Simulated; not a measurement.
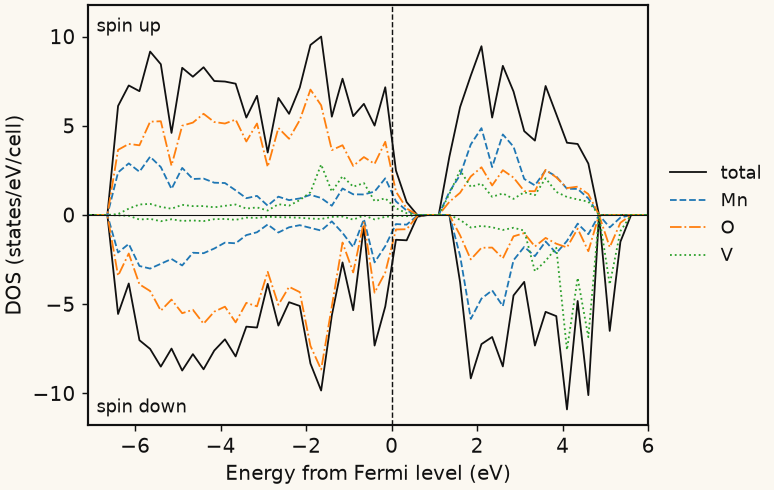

Density of states of Mn₂VO₆, space group C2, 18 atoms in the cell. Method: DFT with PBE, PAW plane waves, Ueff = 2.1 eV on Mn d; Ueff = 3.27 eV on V d, spin-polarised, 5×3×4 k mesh, 420 eV cutoff. Energies are counted from the Fermi level. The partial curves are projected on Löwdin-orthogonalised atomic shells. Spin-down states are drawn negative.

It is a metal. The density of states at the Fermi level isn't well fixed here: it changes fast, and within 0.3 eV it runs from 2.5 to 12 per eV and cell. The two spin channels differ: the cell has a net moment of 3.9 μB, with spin up in the majority. Local moments are larger (15.0 μB in all) and partly cancel.

This magnetic state lies 24 meV an atom above the lowest one found. The structure was built from a prototype or by substitution, so it need not be a known phase. The atoms aren't at rest in this cell (largest force 3.1 eV/Å), so the relaxed material can differ.

Timing: the run behind this (18 atoms in its input) took 80 s of wall time on 4 threads (processor not recorded). The program was a development build.
